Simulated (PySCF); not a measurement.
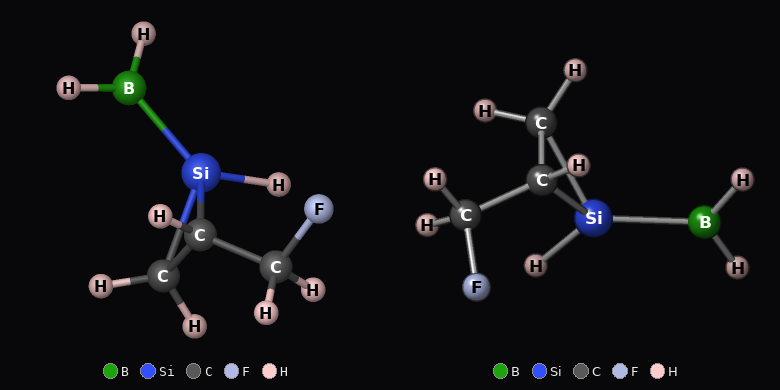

Both panels show the same species.

Computed geometry: GFN2-xTB optimisation. No frequency run is at hand to confirm it as a minimum.

> Count the atoms of each element.

C3H8BFSi, 14 atoms: 3 carbon, 8 hydrogen, 1 boron, 1 fluorine and 1 silicon.

> Write the SMILES.

B[Si@@H]1C[C@H]1CF

> Describe its rings.

Independent rings (smallest set): 1 of 3 members.

> Give the symmetry (Schoenflies symbol).

C1.

> Name functional groups in it.

Among them: C–F bond, Si–H bond, B–H bond.

More results for the same structure follow; atom numbers are the same in all pictures, views and colours differ.

### Geometry

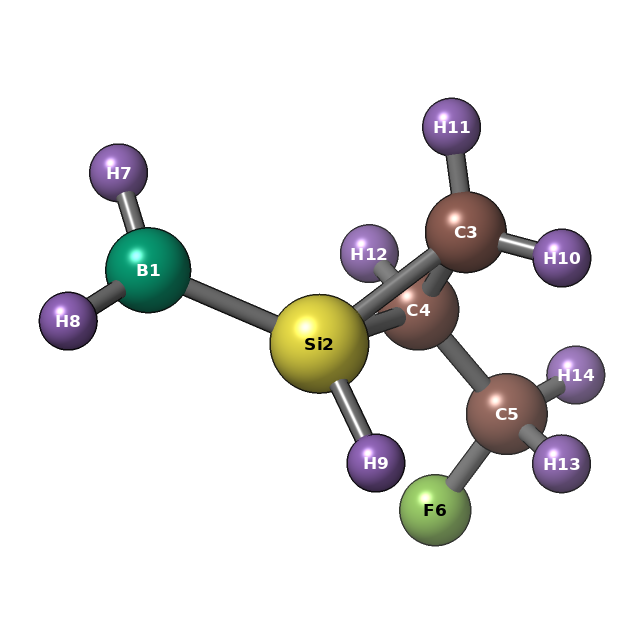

Atoms carry their numbers in the input. No frequency run is at hand to confirm it as a minimum.

> What is the geometry at B1?

B1 has 3 neighbours (Si2 at 1.90, H7 at 1.17, H8 at 1.17 Å); the arrangement is trigonal planar.

> What is the geometry at C5?

C5 has 4 neighbours (C4 at 1.50, F6 at 1.38, H13 at 1.09, H14 at 1.10 Å); the arrangement is tetrahedral.

> What is the dihedral angle B1–Si2–C4–C3?

105° in size, that is anticlinal.

### Quadrupole coupling

No frequency run is at hand to confirm it as a minimum. Electric field gradients from the ground-state density, B3LYP/pcJ-1 (PySCF 2.14.0), non-relativistic apart from any core potentials.

Give the largest field-gradient component, the quadrupole coupling constant and the asymmetry for 11B at B1 (Q = 40.59 mb), 2H at H7 (Q = 2.86 mb), 2H at H8 (Q = 2.86 mb).

```json
{"atom": "B1", "V_zz (a.u.)": "0.582", "e²qQ/h (MHz)": "5.55", "η": "0.09"}
{"atom": "H7", "V_zz (a.u.)": "0.235", "e²qQ/h (MHz)": "0.158", "η": "0.13"}
{"atom": "H8", "V_zz (a.u.)": "0.235", "e²qQ/h (MHz)": "0.158", "η": "0.13"}
```

### Dipole moment

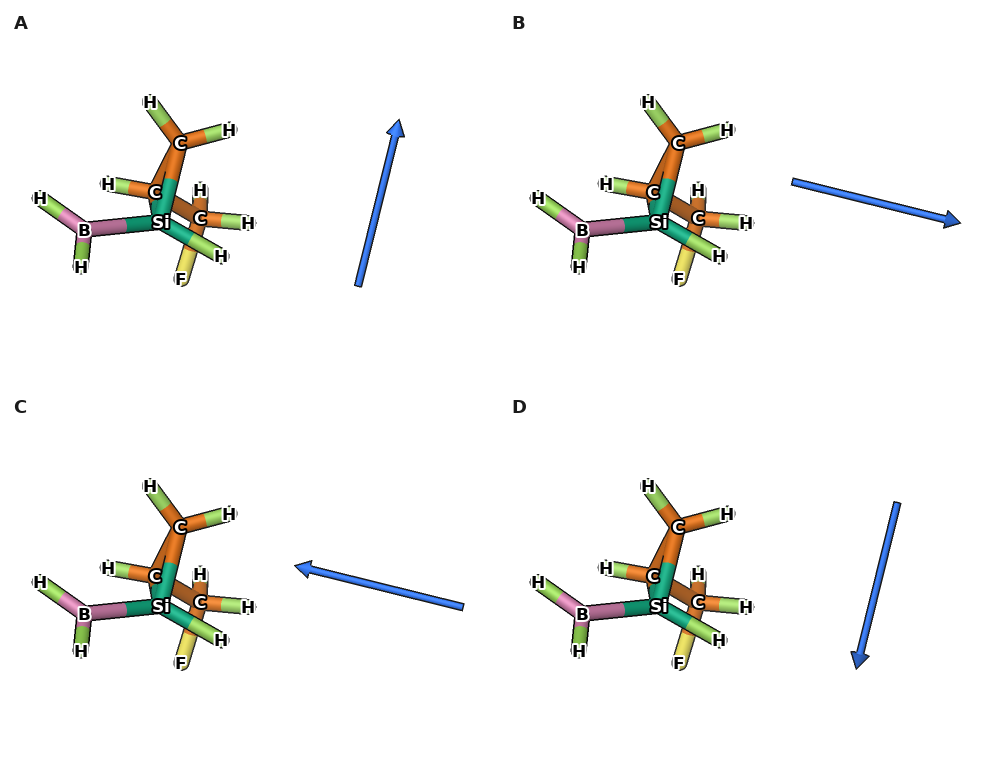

The same molecule four times, each with an arrow. No frequency run is at hand to confirm it as a minimum. Method: B3LYP/pcJ-1, gas phase (PySCF 2.14.0).

> Which arrow points along the dipole moment, from the negative to the positive end?

A. The dipole moment is 2.01 D.

### Spin–spin coupling

No frequency run is at hand to confirm it as a minimum. Properties computed with B3LYP/pcJ-1 indirect spin-spin coupling, non-relativistic, gas phase (PySCF 2.14.0). Isotopes: 11B, 13C, 19F, 1H, 29Si.

Give the spin–spin coupling constants of these pairs, with the number of bonds between them: B1/H7, B1/H8, Si2/C3, Si2/H10, Si2/H8, Si2/H7, Si2/H11, F6/H14, Si2/H13, Si2/H14, Si2/F6, C3/F6.

| pair | bonds apart | J (Hz) |
| --- | --- | --- |
| B1, H7 | 1 | 138.9 |
| B1, H8 | 1 | 129.3 |
| Si2, C3 | 1 | −9.9 |
| Si2, H10 | 2 | 2.6 |
| Si2, H8 | 2 | −13.6 |
| Si2, H7 | 2 | −9.9 |
| Si2, H11 | 2 | 1.8 |
| F6, H14 | 2 | 57.3 |
| Si2, H13 | 3 | −3.5 |
| Si2, H14 | 3 | −10.8 |
| Si2, F6 | 3 | −5.2 |
| C3, F6 | 3 | 10.0 |

Density functionals are unreliable for couplings to fluorine, so those rows may be far off.

The geometry is semi-empirical. Around B, Si such bond lengths and angles can be off by a tenth of an ångström or more and by several degrees, and values that hang on the shape move with them.

Run time: the B3LYP/pcJ-1 indirect spin-spin coupling run behind this (14 atoms in its input) took 1.7 min of wall time on one thread of Arm Neoverse N1, with a peak memory of 1 GiB. The host was shared with other jobs, which can slow a run.
